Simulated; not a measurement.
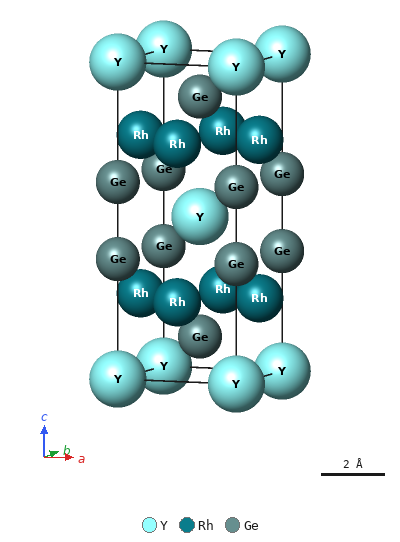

**Figure 1.** The structure as given in the input (spheres-only view of the cell 2 times as large as that of the calculation, set on its symmetry axes, seen slightly off an axis).

Run report: YGe2Rh2, single-point calculation

The run: single-point calculation of YGe2Rh2 (I4/mmm, 5 atoms in the cell). Method and program: DFT r2SCAN, scalar-relativistic, plane waves, PAW, no spin polarisation.

It belongs to a series of runs on one base structure; here: states of the whole zone by energy, transport at constant relaxation time.

### The input
```yaml
crystal:
  lattice:
    - [-2.0457319096, 2.0457319096, 5.1323243128]
    - [2.0457319096, -2.0457319096, 5.1323243128]
    - [2.0457319096, 2.0457319096, -5.1323243128]
  atoms:
    - { symbol: "Y", position: [0.0, 0.0, 0.0] }
    - { symbol: Rh, position: [0.75, 0.25, 0.5] }
    - { symbol: Rh, position: [0.25, 0.75, 0.5] }
    - { symbol: Ge, position: [0.3784734362, 0.3784734362, 0.0] }
    - { symbol: Ge, position: [0.6215265638, 0.6215265638, 0.0] }
basis:
  ecutwfc: 500
  ecutrho_ratio: 4
kpoints:
  mp_grid: { grid: [10, 10, 10] }
hamiltonian:
  xc: r2scan
scf:
  occupations: { method: gaussian, width: 0.05 }
output:
  forces: true
  stress: true
  eigenvalues: true
  states_by_energy: { minimum_broadening: 0.05 }
```

Hardware: 8 threads of Intel Xeon (Granite Rapids), 32 GiB of memory available, shared host.

Run as:
```bash
dft run input.yaml --threads 8 --pin off --max-ram 15360MiB --backend cpu --events-out ev --progress --plain --runs-dir out
```

### What the program printed
```
basis.fft_grid_basis auto: the FFT boxes are laid along the combinations [[1, 0, 1], [0, 1, 1], [0, 0, 1]] of the cell's own vectors, 4.091, 4.091 and 5.892 Å long. The dense box has 30×30×45 points. Along the cell's own vectors, as sized, it would have 45×45×45, 2.25 times as many. Of the 16 symmetry operations that the crystal satisfies within crystal.symmetry.tolerance (time reversal apart; of a slab, those that keep its plane) the dense box along the cell's own vectors carries 16, and the one as laid loses 12 of those. basis.fft_grid_basis: typed keeps the cell's own vectors: state it where this run's energies or levels are differenced outside the engine with another run's, or held beside a run that keeps those vectors.
Engine: dft, x86_64-unknown-linux-gnu
Pseudopotentials: kind: paw
Pseudopotential: Y, paw, valence charge 11, recommended cutoff 500 eV (meta_gga), Y.paw
Pseudopotential: Rh, paw, valence charge 17, recommended cutoff 500 eV (meta_gga), Rh.paw
Pseudopotential: Ge, paw, valence charge 14, recommended cutoff 500 eV (meta_gga), Ge.paw
Functional definition: r2SCAN
  parameter k0 = 0.174
  parameter k1 = 0.065
  parameter a1 = 4.9479
  exchange = r2scan_x(k0 = k0, k1 = k1, a1 = a1)
  correlation = r2scan_c
Crystal: 5 atoms, lattice volume = 85.915 Å³
Basis set: ecut = 500 eV, 2163 PW (Γ), FFT grids on a1+a3, a2+a3, a3, exchange–correlation on 120×120×180 points (64 copies of the dense FFT grid, shifted against one another)
Bands: 44, of which v1, the nominal top of the filled ones, is band 37 counted from 1 (36 counted from 0)
Symmetry: 16 space group operations
Space group: I4/mmm (ITA 139), of the structure as read, at distance tolerance 4.4e-5 Å
k-points: 102 of 1000
Non-local potential: Y, projectors of the file, l = 0: 3, l = 1: 2, l = 2: 2, l = 3: 1
Non-local potential: Rh, projectors of the file, l = 0: 3, l = 1: 2, l = 2: 2, l = 3: 1
Non-local potential: Ge, projectors of the file, l = 0: 2, l = 1: 2, l = 2: 3, l = 3: 1
PAW form: soft (Blöchl's): semilocal exchange-correlation on the pseudo side does not see the compensation charge
PAW frozen core: Y, regenerated for the run's functional (the file was generated under x = pbe(κ = 0.804, μ = 0.2195149727645171), c = pbe(β = 0.06672455060314922))
PAW frozen core: Rh, regenerated for the run's functional (the file was generated under x = pbe(κ = 0.804, μ = 0.2195149727645171), c = pbe(β = 0.06672455060314922))
PAW frozen core: Ge, regenerated for the run's functional (the file was generated under x = pbe(κ = 0.804, μ = 0.2195149727645171), c = pbe(β = 0.06672455060314922))
PAW one-centre angular grid: Y, 590 points (default); XC on 160 Gauss nodes
PAW one-centre angular grid: Rh, 590 points (default); XC on 160 Gauss nodes
PAW one-centre angular grid: Ge, 590 points (default); XC on 160 Gauss nodes
Initial density: superposition of atomic densities (neutral atoms: chi_scale 0, normalization atom), corrected by the library's trained network
Initial wavefunctions: pseudopotential atomic-orbital guess
Functional: x = r2scan, c = r2scan; τ floored in thin density (d = 2e-4 eV/Å³)
SCF iter   1: F=—  HF=-25300.848077 eV  |F-HF|=—  |Δ(HF+E_count)|=         —  Δρ=9.71e-3  dr2=1.25e-1  dr2_τ=4.23e-2  ethr=1.77e-3  ⟨swp⟩=6.1  Hψ=15455  notcnv=0  defer=38
preconditioner: auto → Kerker (q_TF=auto, 2.655 Å⁻¹)  [metal: Δε(μ)=0.018 eV  Ē_g=17.133 eV  σ=0.050 eV  W_gap=0.21  n_scr=32 (ndim 8)  ℏωp=29.7 eV  f_vac=0.000  D(μ)=2.39/eV (n_scr^D=14)]
SCF iter   2: F=—  HF=-25300.885889 eV  |F-HF|=—  |Δ(HF+E_count)|=   3.78e-2  Δρ=5.51e-3  dr2=3.94e-2  dr2_τ=1.75e-3  ethr=1.71e-4  ⟨swp⟩=2.0  Hψ=8723  notcnv=0  defer=144
SCF iter   3: F=—  HF=-25300.881403 eV  |F-HF|=—  |Δ(HF+E_count)|=   4.49e-3  Δρ=2.16e-3  dr2=7.41e-3  dr2_τ=2.06e-4  ethr=5.40e-5  ⟨swp⟩=2.0  Hψ=5168  notcnv=0  defer=144
SCF iter   4: F=—  HF=-25300.880646 eV  |F-HF|=—  |Δ(HF+E_count)|=   7.57e-4  Δρ=9.10e-4  dr2=8.06e-4  dr2_τ=9.16e-5  ethr=1.02e-5  ⟨swp⟩=2.9  Hψ=8247  notcnv=0  defer=144
SCF iter   5: F=—  HF=-25300.880648 eV  |F-HF|=—  |Δ(HF+E_count)|=   2.47e-6  Δρ=4.14e-4  dr2=1.54e-4  dr2_τ=8.78e-6  ethr=1.10e-6  ⟨swp⟩=2.0  Hψ=7139  notcnv=0  defer=144
SCF iter   6: F=—  HF=-25300.880683 eV  |F-HF|=—  |Δ(HF+E_count)|=   3.51e-5  Δρ=1.17e-4  dr2=1.56e-5  dr2_τ=4.34e-7  ethr=2.12e-7  ⟨swp⟩=2.0  Hψ=5918  notcnv=0  defer=144
SCF iter   7: F=—  HF=-25300.880700 eV  |F-HF|=—  |Δ(HF+E_count)|=   1.64e-5  Δρ=3.32e-5  dr2=1.71e-6  dr2_τ=4.40e-8  ethr=2.13e-8  ⟨swp⟩=2.0  Hψ=7369  notcnv=0  defer=144
SCF iter   8: F=—  HF=-25300.880700 eV  |F-HF|=—  |Δ(HF+E_count)|=   3.91e-7  Δρ=1.07e-5  dr2=1.48e-7  dr2_τ=7.22e-9  ethr=2.35e-9  ⟨swp⟩=2.0  Hψ=5696  notcnv=0  defer=144
SCF iter   9: F=-25300.880700 eV  HF=-25300.880700 eV  |F-HF|=4.73e-9  |Δ(HF+E_count)|=   4.16e-8  Δρ=2.95e-6  dr2=1.54e-8  dr2_τ=4.20e-10  ethr=1.37e-10  ⟨swp⟩=8.9  Hψ=15819  notcnv=0
SCF 1 converged in 9 iterations: F = -25300.880700 eV  dr2 = 1.54e-8
  greatest PAW one-centre occupation: 1.000 electrons in one spin orbital (limit 2), on the Rh atom at site 2 (counted from 0), in its partial waves of l = 1
```

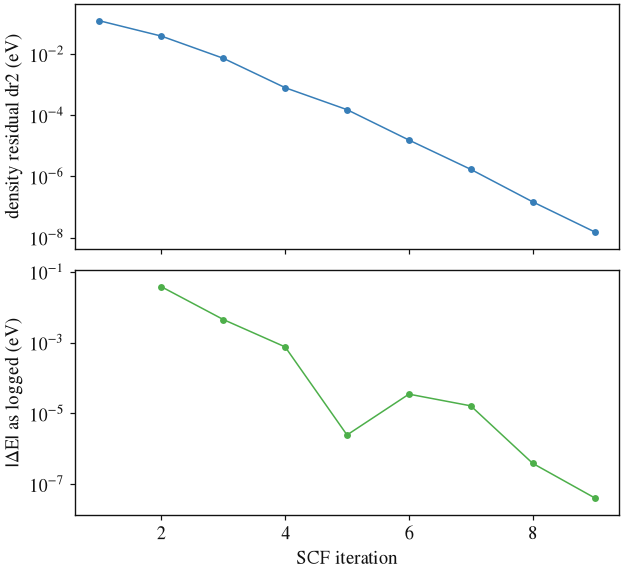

**Figure 2.** Convergence of the self-consistent field: density residual dr2 and size of the energy change against the SCF iteration. The residual falls at every step.

```
NSCF: frozen V_eff on 8 k-points
SCF converged after 9 iterations
Free energy (F): -25300.880700 eV
Harris-Foulkes:  -25300.880700 eV  (|F-HF|=4.73e-9)
Internal energy: -25300.877373 eV  (E = F + TS)
E sigma→0 (E₀):  -25300.879037 eV
Entropy (-TS):   -0.003327 eV (-0.665 meV/atom)
Fermi energy:    15.929434 eV
--- Per-component energies (eV) ---
  E_band       = -595.771773
  E_kinetic    = 1682.197495
  E_local      = -9288.759049  (includes V_loc(G=0)·N_el)
  E_nonlocal   = 1602.525501
  E_hartree    = 3796.972806
  E_xc         = -744.576177
  E_vxc        = -993.967638  (∫ρ·V_xc dr)
  E_paw        = -14121.251016  (= ΣΔE_a)
  E_vpaw       = -1254.994011  (= ΣTr[D̂ρ^β])
  E_aug_tail   = 0.001312  (compensation charges beyond the density's cutoff)
  E_vtau       = 63.273578  (kinetic-family band-sum trace: ∫τ·v_τ [+ j·A + Jᵃ·Aᵃ] dr)
  E_ewald      = -8224.922841
  E_core_change = -3.065404  (= ΣΔE_core)
  E_smearing   = -0.003327  (= −TS)
  E_closure    = -0.000000  (closes the sum)
  Σ components = -25300.880700   (vs F -25300.880700, Δ=0.00e0)
--- Forces (eV/Å), atoms counted from 1 ---
  atom   1  Y     -0.00000000     0.00000000    -0.00000000
  atom   2  Rh     0.00000000    -0.00000000     0.00000000
  atom   3  Rh    -0.00000000     0.00000000    -0.00000000
  atom   4  Ge     0.00000000    -0.00000000     0.00036422
  atom   5  Ge    -0.00000000     0.00000000    -0.00036422
  max |Σ_I F_I| component: 1.04e-17 eV/Å
--- Stress (GPa, compression-positive) ---
        1.816655       0.000000       0.000000
        0.000000       1.816655      -0.000000
        0.000000       0.000000       1.801156
  P = ⅓ Tr σ = 1.8115 GPa (18.115 kbar)
--- Band table (eV; the first three rows and the last of 102) ---
  k-point 0: bands = ["-65.0437", "-65.0101", "-32.2887", "-32.2887", "-32.1040", "-32.1021", "-32.1021", "-32.0599", "-28.6051", "-9.3879", "-9.3190", "-9.3190", "-9.2428", "-9.2385", "-9.2348", "-9.2248", "-9.2248", "-9.2161", "-9.1766", "-7.9180", "-7.9180", "-7.9060", "3.8303", "7.0642", "9.3481", "10.9909", "10.9909", "11.3145", "12.2887", "13.3339", "13.3339", "13.8179", "14.0543", "14.6464", "15.0145", "15.0145", "15.5414", "15.9455", "18.2523", "18.2523", "18.7307", "19.6878", "19.9316", "21.5297"]
  k-point 1: bands = ["-65.0421", "-65.0117", "-32.2911", "-32.2693", "-32.1226", "-32.1018", "-32.1004", "-32.0619", "-28.6042", "-9.3878", "-9.3199", "-9.3181", "-9.2428", "-9.2379", "-9.2371", "-9.2257", "-9.2255", "-9.2166", "-9.1752", "-7.9280", "-7.9250", "-7.9050", "3.9914", "7.0998", "9.5374", "10.7304", "11.0986", "11.4866", "12.1413", "13.0637", "13.5606", "13.7423", "14.0288", "14.4655", "14.4936", "15.0039", "15.4229", "16.2555", "17.0219", "18.6514", "19.2599", "19.8475", "20.5875", "21.2456"]
  k-point 2: bands = ["-65.0378", "-65.0159", "-32.2974", "-32.2184", "-32.1760", "-32.0960", "-32.0957", "-32.0671", "-28.6019", "-9.3875", "-9.3222", "-9.3175", "-9.2426", "-9.2410", "-9.2362", "-9.2280", "-9.2272", "-9.2189", "-9.1721", "-7.9518", "-7.9436", "-7.9011", "4.4022", "7.1928", "9.8800", "10.4433", "11.3956", "11.8435", "12.0025", "12.1804", "13.5698", "13.7790", "13.8363", "13.9863", "14.0561", "14.9243", "15.2273", "16.2599", "16.5380", "19.4511", "19.5417", "19.7809", "20.1557", "21.3217"]
  k-point 101: bands = ["-65.0437", "-65.0101", "-32.2887", "-32.2887", "-32.1049", "-32.1021", "-32.1021", "-32.0598", "-28.6036", "-9.3877", "-9.3180", "-9.3180", "-9.2509", "-9.2306", "-9.2280", "-9.2261", "-9.2261", "-9.2229", "-9.1745", "-7.9224", "-7.9163", "-7.9163", "4.7445", "5.5795", "9.6544", "11.0293", "11.0293", "11.3380", "11.9027", "12.9018", "12.9018", "12.9292", "14.6474", "15.3382", "15.3382", "15.9454", "15.9529", "17.2595", "18.5302", "19.2165", "19.2165", "19.3578", "19.7924", "21.1579"]
```

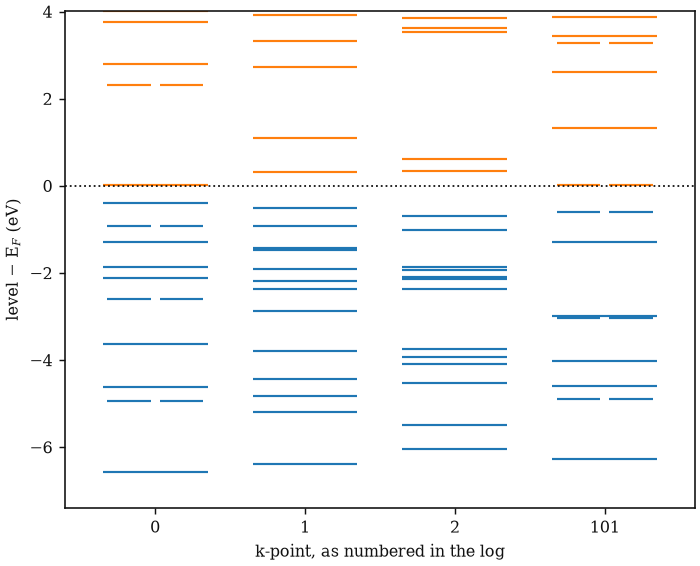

**Figure 3.** Kohn–Sham levels near the Fermi level (dotted) at the few k-points that the log prints; levels within 0.02 eV of each other stand side by side. The system is metallic on the full mesh.

### Summary

- outcome: converged
- space group (tolerance 0.01 Å): I4/mmm (139)
- electrons treated: 73
- free energy: −25300.8807 eV
- Fermi energy: 15.929 eV
- gap on the k-point mesh: none (metallic)
- pressure: 1.81 GPa
- largest force (length of the vector): under 0.001 eV/Å
- wall time: 3.3 min (CPU time 26 min)
- peak memory: 1.9 GiB
